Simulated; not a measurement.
# Simulated STM of 2H-VSeTe, 2 layers, 2H stacking, part 4 of 4

What would an STM show on 2H-VSeTe, 2 layers, 2H stacking at several biases?

Plane-wave DFT, PBE-D3(BJ), built-in PAW (the session's first sound run).

So far, work function, upper face (eV): step 3 (images and spectra, PBE D3(BJ)) 5.28; step 4 (another functional: hamiltonian.xc = "lda") 5.50; step 5 (another functional: hamiltonian.xc = "rpbe") 5.19.

### 7. The same run with other settings: efield.amplitude = 0.2

Level of this step: plane-wave DFT, PBE-D3(BJ), built-in PAW; Tersoff-Hamann images.

Another changed input: it repeats the earlier run that gave the images with efield.amplitude to 0.2; its output block differs too.

input.yaml reads:

```yaml
crystal:
  lattice:
    - [3.4187280528, 0.0, 0.0]
    - [-1.7093640264, 2.9607053423, 0.0]
    - [0.0, 0.0, 26.7715624632]
  atoms:
    - { symbol: Te, position: [0.3333333333, 0.6666666667, 0.3175010802], spin: -0.04 }
    - { symbol: V, position: [0.0, 0.0, 0.3862942269], spin: 0.72 }
    - { symbol: Se, position: [0.3333333333, 0.6666666667, 0.4418520701], spin: -0.02 }
    - { symbol: Te, position: [0.0, 0.0, 0.5576188412], spin: 0.05 }
    - { symbol: V, position: [0.3333333333, 0.6666666667, 0.6264475786], spin: -0.85 }
    - { symbol: Se, position: [0.0, 0.0, 0.6824989198], spin: 0.02 }
magnetization:
  spin_polarized: true
kpoints:
  mp_grid: { grid: [24, 24, 1] }
hamiltonian:
  xc: pbe
  dispersion: d3bj
scf:
  occupations: { method: fermi_dirac, width: 0.05 }
  convergence: { dr2_threshold: 1.0e-09 }
  n_extra_bands: 13
efield:
  axis: 3
  dipole_correction: true
  ramp_position: 0.97
  ramp_width: 0.06
  amplitude: 0.2
output:
  band_densities: [{ e_range: [-2.0, 0] }, { e_range: [0, 2.0] }]
  write_potential: true
  write_density: true
  volumetric_format: npy
```

Started as:

```console
$ dft run input.yaml --threads 4 --pin off --max-ram 6144MiB --backend cpu --events-out ev --progress --plain --runs-dir out
```

Numbers of over 12 decimals in the logs are rounded to 6 here.

The program printed:

```text
[...]
Crystal: 6 atoms, lattice volume = 270.978 Å³
Basis set: ecut = 420 eV, 5261 PW (Γ)
Bands: 58, of which v1, the nominal top of the filled ones, is band 45 counted from 1 (44 counted from 0)
Symmetry: 6 space group operations
k-points: 61 of 576 (time reversal used)
[...]
Starting moments: Σ|m| = 1.7 μB on 6 of 6 sites
[...]
SCF iter   1: F=—  HF=-30727.223543 eV  |F-HF|=—  |Δ(HF+E_count)|=         —  Δρ=1.39e-2 (↑1.34e-2 ↓1.39e-2)  dr2=3.18e0  dr2_m=1.29e-1  M=-0.090 μB ∫|m|=1.133 μB  β_m=1.00  ethr=3.10e-3  p=0.138 e·Å  D=9.23e-2 V/Å  ΔV_dip=-2.47 eV  dr2_dipole=1.33e-2  V_vac-E_F(+/−)=7.07/4.64 eV  ⟨swp⟩=10.4  Hψ=32026  notcnv=0  defer=56
[...]
SCF iter  15: F=-30728.343162 eV  HF=-30728.343162 eV  |F-HF|=1.56e-10  |Δ(HF+E_count)|=  1.82e-11  Δρ=7.51e-8 (↑4.23e-8 ↓7.51e-8)  dr2=1.58e-10  dr2_m=3.41e-12  M=-0.166 μB ∫|m|=2.252 μB  ethr=1.00e-12  p=0.108 e·Å  D=7.19e-2 V/Å  ΔV_dip=-1.92 eV  dr2_dipole=6.05e-14  V_vac-E_F(+/−)=6.46/3.48 eV  ⟨swp⟩=12.1  Hψ=26933  notcnv=0
SCF 1 converged in 15 iterations: F = -30728.343162 eV  dr2 = 1.58e-10
[...]
SCF converged after 15 iterations
Magnetization: -0.1660 μB (44.9170 up, 45.0830 down)
Absolute magnetization: 2.2518 μB (∫|ρ↑−ρ↓|, with the PAW one-centre terms)
[...]
Per-site moments (μB) at R_I (Å): [(-0.041444, 1.113579), (0.719452, 1.019482), (-0.020350, 1.019482), (0.049622, 1.113847), (-0.848331, 1.022771), (0.016486, 1.022771)]
Free energy (F): -30728.343162 eV
[...]
Internal energy: -30728.327457 eV  (E = F + TS)
E sigma→0 (E₀):  -30728.335309 eV
Entropy (-TS):   -0.015706 eV (-2.618 meV/atom)
Fermi energy:    2.881592 eV
Dipole field:    D = 0.071899 V/Å  (p = 0.107670 e·Å, saw-weighted, corrected)
Work function:   not extracted (applied field tilts the vacuum); planar V_es + V_field profile in the machine report
[...]
--- Band table (eV; the first three rows and the last of 122) ---
  k-point 0 ↑: bands = [... 41 lower, 2.2545, 2.7946, 2.7946, 3.1923, 3.8327, 5.2710, 5.2710, 5.6861, ... 9 higher]
  k-point 1 ↑: bands = [... 41 lower, 2.2336, 2.7447, 2.7717, 3.1832, 3.8167, 5.2047, 5.2626, 5.6106, ... 9 higher]
  k-point 2 ↑: bands = [... 41 lower, 2.1767, 2.5991, 2.7098, 3.1329, 3.7685, 5.0537, 5.2259, 5.4316, ... 9 higher]
  k-point 60 ↓: bands = [... 41 lower, -0.0248, 1.5356, 1.5422, 2.7183, 3.4155, 3.4255, 4.3080, 4.4135, ... 9 higher]
--- Band densities, each state counted as filled ---
  window                                       electrons  max residual (eV)  cut levels
  e_range: [-2, 0]                   5.359375 + 5.527778             3.5e-6           0
  e_range: [0, 2]                    4.531250 + 4.914931             4.8e-4           0
```

Run time: 75 s. Hardware: 4 threads of Arm Neoverse V2, shared host; peak memory 2.1 GiB.

Numbers from this step:

```
energy at zero smearing : -30728.3353 eV
total moment            : -0.1660 μB
site moments            : -0.04144, 0.7195, -0.02035, 0.04962, -0.8483, 0.01649 μB
dipole along the normal : 0.1077 e·Å
decay constant at -2 V  : 1.395 Å⁻¹
decay constant at +2 V  : 1.159 Å⁻¹
```

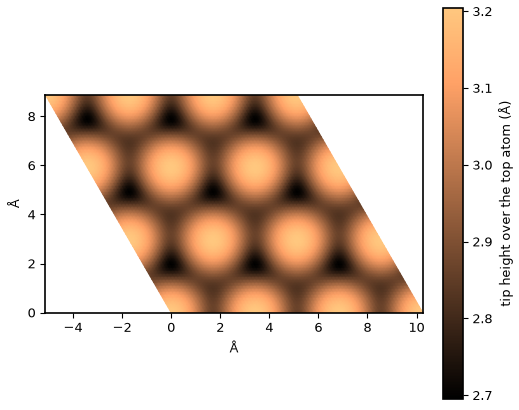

Tip height over the top atom over a1 and a2. Constant current at the density 1.667e-04 e/Å^3, sample bias -2 V. The cell is repeated, with its origin at the lower left corner.

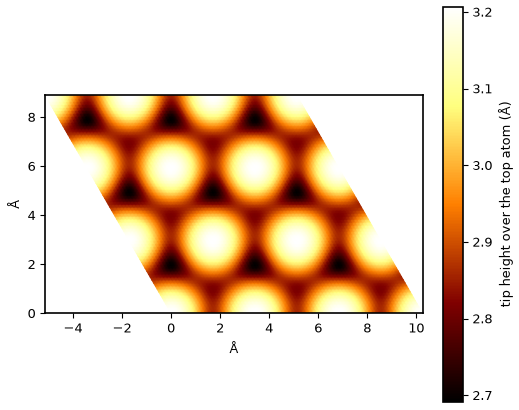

Tip height over the top atom over a1 and a2. Constant current at the density 1.500e-04 e/Å^3, sample bias -2 V, tip polarisation 0.4 along the up spin. The cell is repeated, with its origin at the lower left corner.

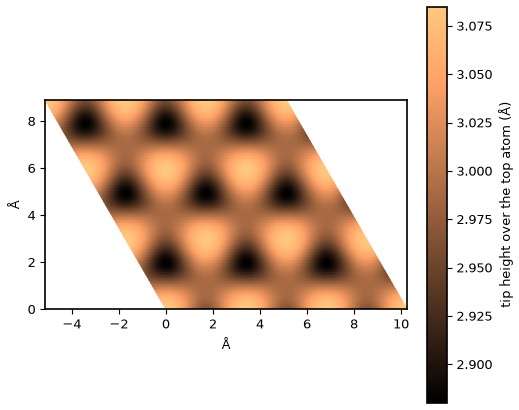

Tip height over the top atom over a1 and a2. Constant current at the density 2.158e-04 e/Å^3, sample bias +2 V. The cell is repeated, with its origin at the lower left corner.

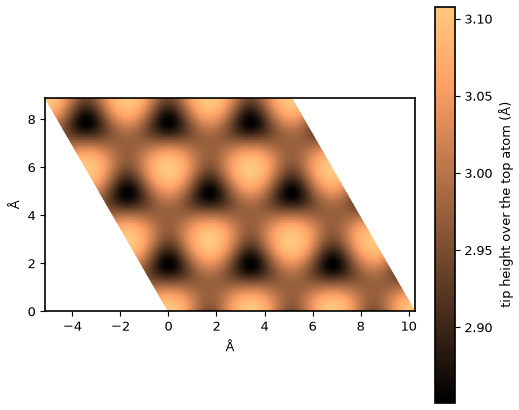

Tip height over the top atom over a1 and a2. Constant current at the density 1.855e-04 e/Å^3, sample bias +2 V, tip polarisation 0.4 along the up spin. The cell is repeated, with its origin at the lower left corner.

Site moment by atom:

| atom | site moment (μB) |
| --- | --- |
| Te1 | -0.041 |
| V2 | 0.719 |
| Se3 | -0.020 |
| Te4 | 0.050 |
| V5 | -0.848 |
| Se6 | 0.016 |

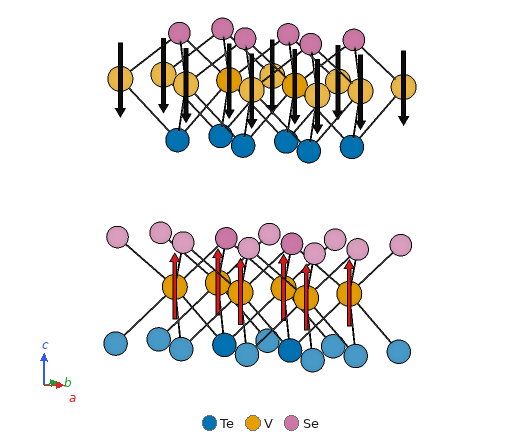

Site moment as arrows, the longest 0.848 μB. Up and down stand for the sign. Arrows give size and sign along the axis of quantisation, drawn up and down the page. The two directions have two colours. 2×1×1 cells are drawn. Some periodic images of atoms are drawn too.

| quantity | this run | earlier run | difference |
| --- | --- | --- | --- |
| dipole along the normal (e·Å) | 0.1077 | -0.02970 | 0.14 |
| total moment (μB) | -0.1660 | -0.1623 | -0.0038 |
| decay constant at -2 V (Å⁻¹) | 1.395 | 1.325 | 0.070 |
| corrugation at -2 V, setpoint from 3 Å (Å) | 0.5118 | 0.5199 | -0.0081 |
| corrugation at -2 V, setpoint from 3 Å, polarised tip (Å) | 0.5197 | 0.5284 | -0.0087 |
| decay constant at +2 V (Å⁻¹) | 1.159 | 1.076 | 0.083 |
| corrugation at +2 V, setpoint from 3 Å (Å) | 0.2074 | 0.2079 | -5.0e-4 |

The applied field differs between the two, so the dipoles differ in any case.

Besides the dipole, what moves beyond 0.01 in its unit (for the dipole 0.5 % and 5e-5 e·Å, for corrugations under 0.1 Å a tenth of their size): decay constant at +2 V (+0.0834 Å⁻¹) and decay constant at -2 V (+0.0697 Å⁻¹).

### 8. What came out

| Quantity | Value |
| --- | --- |
| work function | 5.28 eV |
| filled states, sample bias -1.2 V, setpoint the mean density at 3 Å | corrugation 0.51 Å, highest over Se |
| filled states, sample bias -1.2 V, setpoint the mean density at 5 Å | corrugation 0.089 Å, highest over Se |
| filled states, sample bias -2 V, setpoint the mean density at 3 Å | corrugation 0.52 Å, highest over Se |
| filled states, sample bias -2 V, setpoint the mean density at 5 Å | corrugation 0.10 Å, highest over Se |
| filled states, sample bias -2.8 V, setpoint the mean density at 3 Å | corrugation 0.43 Å, highest over Se |
| filled states, sample bias -2.8 V, setpoint the mean density at 5 Å | corrugation 0.094 Å, highest over Se |
| empty states, sample bias +1.2 V, setpoint the mean density at 3 Å | corrugation 0.34 Å, highest over Se |
| empty states, sample bias +1.2 V, setpoint the mean density at 5 Å | corrugation 0.052 Å, highest over Se |
| empty states, sample bias +2 V, setpoint the mean density at 3 Å | corrugation 0.21 Å, highest over Se |
| empty states, sample bias +2 V, setpoint the mean density at 5 Å | corrugation 0.026 Å, highest over Se |
| empty states, sample bias +2.8 V, setpoint the mean density at 3 Å | corrugation 0.16 Å, highest over Se |
| empty states, sample bias +2.8 V, setpoint the mean density at 5 Å | corrugation 0.022 Å, highest over Se |

The bright spots lie over Se in the filled states and over Se in the empty states, with corrugations from 0.022 to 0.52 Å. Between 3 and 5 Å the density falls as exp(−2κz) with κ from 1.02 to 1.35 Å⁻¹, so the current drops by a factor of 7.7 to 15 per ångström. A spin-polarised tip changes the corrugation; over all biases run the largest change is from 0.21 to 0.26 Å. The Tersoff-Hamann model takes an s-wave tip and leaves out forces between tip and sample. The magnetic order is the one reached from the typed start; other orders were not compared. Spin-orbit coupling is left out, which matters for the bands of elements this heavy.

[Logs are printed without paths, hosts, clocks, repeated set-up lines and the standing remarks that a program may print on its own settings, such as how far it seeks lower states.]

[Hosts, paths, dates, database ids (printed as entryN), source tags and the programs' standing remarks are cut or masked in the printed files.]
